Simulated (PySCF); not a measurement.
# C2H3BrO (acetyl bromide) at 6 levels

Aim: a comparison of 6 runs (HF/STO-3G, HF/3-21G, B2PLYP/6-31G*, B3LYP/6-31G*, wB97M-V/6-31G*, SCS-MP2/6-31G*) of C2H3BrO (acetyl bromide). Input form: a Python script.

Program for the calculation: PySCF 2.14.0.

3 further runs of the same task are left out: 1 that didn't finish, 2 set aside as unsound or not needed.

**1. The structure to begin with**

C2H3BrO has 7 atoms, charge 0, and is taken as a singlet. As SMILES, `CC(=O)Br`. The C1–H6 distance was set to 1.418 Å, away from the relaxed value.

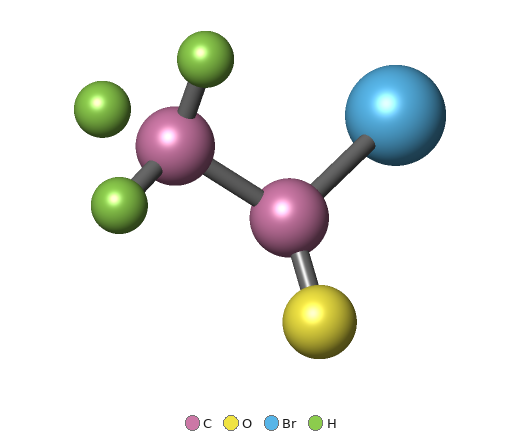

Viewed from a chosen angle; carbon pink, oxygen yellow, bromine blue, hydrogen green.

**2. A single-point energy at HF/STO-3G (run 1)**

Contents of calc.py:

```python
from pyscf import gto, scf

mol = gto.M(
    atom='''
C        0.515371       0.351729       0.331352
C       -0.148069      -0.968621       0.140102
O       -0.411349      -1.776481       0.952472
Br      -0.593829      -1.289561      -1.759068
H        0.745201       0.491049       1.387182
H       -0.343270       1.379670      -0.135480
H        1.424871       0.388879      -0.270168
''',
    verbose=3,
    charge=0,
    max_memory=1860,
    basis='sto-3g',
)

hf = scf.RHF(mol)
hf.conv_tol = 1e-10
hf.kernel()
if not hf.converged:
    hf = hf.newton().run(hf.mo_coeff, hf.mo_occ)

etot = hf.e_tot
print('Final energy', etot)
```

Run with:

```sh
$ OMP_NUM_THREADS=1 python calc.py
```

Log:

```text
converged SCF energy = -2694.99086438528
Final energy -2694.9908643852787
```

It took 0.66 s on 1 thread of Arm Neoverse V2, shared host; peak memory 0.1 GiB.

**3. A single-point energy at HF/3-21G (run 2)**

Contents of input.py:

```python
from pyscf import gto, scf

mol = gto.M(
    atom=[
    ('C', (0.515371, 0.351729, 0.331352)),
    ('C', (-0.148069, -0.968621, 0.140102)),
    ('O', (-0.411349, -1.776481, 0.952472)),
    ('Br', (-0.593829, -1.289561, -1.759068)),
    ('H', (0.745201, 0.491049, 1.387182)),
    ('H', (-0.343270, 1.379670, -0.135480)),
    ('H', (1.424871, 0.388879, -0.270168)),
],
    verbose=3,
    charge=0,
    basis='3-21g',
    spin=0,
    max_memory=1860,
)

myscf = scf.RHF(mol)
myscf.conv_tol = 1e-10
myscf.kernel()
if not myscf.converged:
    myscf = myscf.newton().run(myscf.mo_coeff, myscf.mo_occ)

e_final = myscf.e_tot
print('E = %.10f Eh' % e_final)
```

Run with:

```sh
$ OMP_NUM_THREADS=1 python input.py
```

Log:

```text
converged SCF energy = -2711.49399270855
E = -2711.4939927085 Eh
```

It took 0.7 s on 1 thread of Arm Neoverse V2, shared host; peak memory 0.11 GiB.

Runs 3 to 5 aren't shown in full; the table further down has their settings and results.

**4. A single-point energy at SCS-MP2/6-31G(d) (spherical functions) (run 6)**

Contents of job.py:

```python
from pyscf import gto, mp

molecule = gto.M(
    atom=[
    ('C', (0.515371, 0.351729, 0.331352)),
    ('C', (-0.148069, -0.968621, 0.140102)),
    ('O', (-0.411349, -1.776481, 0.952472)),
    ('Br', (-0.593829, -1.289561, -1.759068)),
    ('H', (0.745201, 0.491049, 1.387182)),
    ('H', (-0.343270, 1.379670, -0.135480)),
    ('H', (1.424871, 0.388879, -0.270168)),
],
    max_memory=1860,
    spin=0,
    basis='6-31g*',
    verbose=4,
)

myscf = molecule.RHF()
myscf.conv_tol = 1e-10
myscf.kernel()
if not myscf.converged:
    myscf = myscf.newton().run(myscf.mo_coeff, myscf.mo_occ)

pt = mp.MP2(myscf, frozen=12).run()
e_final = myscf.e_tot + 1.2 * pt.e_corr_os + pt.e_corr_ss / 3
print(f'total energy: {e_final:.8f} hartree')
```

Run with:

```sh
$ OMP_NUM_THREADS=1 python job.py
```

Log:

```text
PySCF version 2.14.0

[... 65 lines left out ...]
converged SCF energy = -2724.40368931001
[... 1 line left out ...]
******** <class 'pyscf.mp.mp2.RMP2'> ********
nocc = 17, nmo = 68
frozen orbitals 12
E(RMP2) = -2725.09145133  E_corr = -0.687762019986216
E(SCS-RMP2) = -2725.05911604434  E_corr = -0.65542673432951
E_corr(same-spin) = -0.196024257293019
E_corr(oppo-spin) = -0.491737762693198
total energy: -2725.05911604 hartree
```

Run time: 1.9 s. Hardware: 1 thread of Arm Neoverse V2, shared host; peak memory 0.18 GiB.

**5. All runs side by side**

```
run                                 level  frozen core orbitals  integration grid   energy (Eh)  dipole moment (D) of the reference  HOMO energy (eV)  LUMO energy (eV)  wall time
  1                             HF/STO-3G                     –                 –  -2694.990864                                2.34             -8.52              6.92     0.66 s
  2                              HF/3-21G                     –                 –  -2711.493993                                3.15            -11.13              3.11      0.7 s
  3   B2PLYP/6-31G* (spherical functions)                    12                 5  -2726.501728                                2.92             -9.30              0.33       16 s
  4    B3LYP/6-31G* (spherical functions)                     –                 5  -2727.082551                                2.82             -7.79             -1.47       17 s
  5  wB97M-V/6-31G* (spherical functions)                     –                 5  -2726.851446                                2.85            -10.32              1.06       80 s
  6  SCS-MP2/6-31G* (spherical functions)                    12                 –  -2725.059116                                3.07            -11.39              2.94      1.9 s
```

**6. Results**

| quantity | value |
| --- | --- |
| run 6: total energy | -2725.05912 Eh |
| run 6: dipole moment (Hartree–Fock density) | 3.07 D |
| run 6: HOMO energy (Hartree–Fock orbitals) | -11.39 eV |
| run 6: LUMO energy (Hartree–Fock orbitals) | 2.94 eV |
| run 6: HOMO–LUMO gap (Hartree–Fock orbitals) | 14.32 eV |
| run 6: correlation energy (12 core orbitals frozen) | -655.4 mEh |

In words: Over runs 1, 2, 3, 4, 5 the dipole moment (its size) runs from 2.34 D (HF/STO-3G) to 3.15 D (HF/3-21G). Over runs 1, 2, 3, 4, 5 the HOMO–LUMO gap runs from 6.32 eV (B3LYP/6-31G*) to 15.43 eV (HF/STO-3G). The two ends differ in method and basis. Totals of different functionals can't be ranked against each other. In run 1 the basis is minimal, so the values are rough. All runs together took 1.9 min, the longest 80 s.
